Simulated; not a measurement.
# The potential across 1T-GeS₂ monolayer

1T-GeS₂ monolayer between vacuum on both sides (r²SCAN-D4, 18 × 18 k-points in the plane). The curve is the electrostatic potential energy of an electron, averaged over planes parallel to the surface; zero is the valence edge.

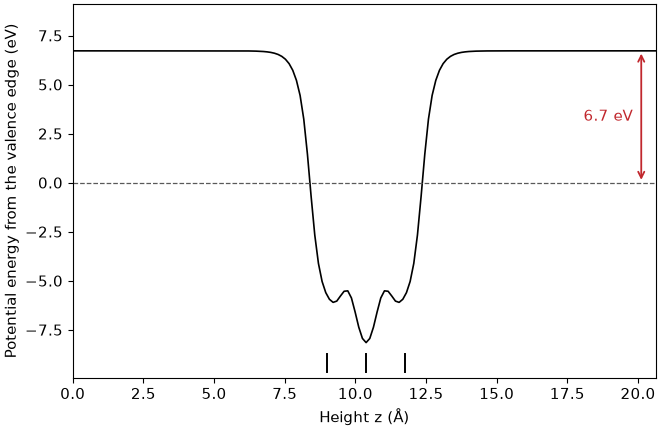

Away from the layers the potential is flat, and its height above the valence edge is the ionisation energy: 6.7 eV on both faces. The ticks at the foot mark the three atomic layers, 2.8 Å from the first to the last. Near the atoms the curve depends on how their cores are smoothed; only its flat parts count here. Whether such a sheet can be made isn't tested here.

Values given without a source come from calculations.

Run time: 13 s on 4 threads of Intel Xeon Platinum 8488C (Sapphire Rapids), shared host (SCF, bands and DOS, r2SCAN-D4, GeS2, 3 atoms, k-mesh 18×18×1, cutoff 500 eV).
